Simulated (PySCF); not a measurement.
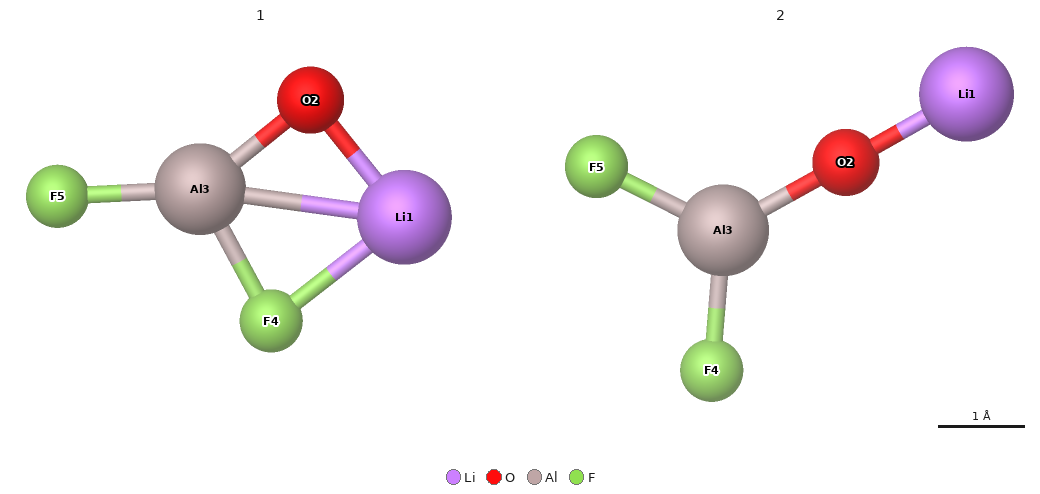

Two geometries of LiAlOF2, drawn at one scale. One is the start of a relaxation, the other its converged end. A ball-and-stick model, seen face on.

All numbers below come from RKS PBE0-D4/def2-TZVP, density fitting in PySCF. 

Question: Which geometry has the lower energy?

Answer: Structure 2 is the relaxed one. Over 29 geometry steps the energy falls by 6.45 kcal/mol. The largest move after the best rigid fit is that of Li1, 1.53 Å. By element the largest moves are Li 1.53 Å, F 1.10 Å, O 0.75 Å, Al 0.49 Å. Some distances before and after: Li1–F4 1.982 → 4.419 Å, Li1–Al3 2.405 → 3.271 Å, Li1–O2 1.755 → 1.626 Å, Al3–F4 1.753 → 1.653 Å. Bonds break, among them: Li1–Al3 (2.40 → 3.27 Å), Li1–F4 (1.98 → 4.42 Å). Among the angles between lasting bonds that change: Li1–O2–Al3 89.2° → 179.5°, O2–Al3–F4 101.1° → 124.1°, O2–Al3–F5 143.9° → 124.0°. The run took 3.5 min on 2 threads of AMD EPYC 7B13, on a shared host.
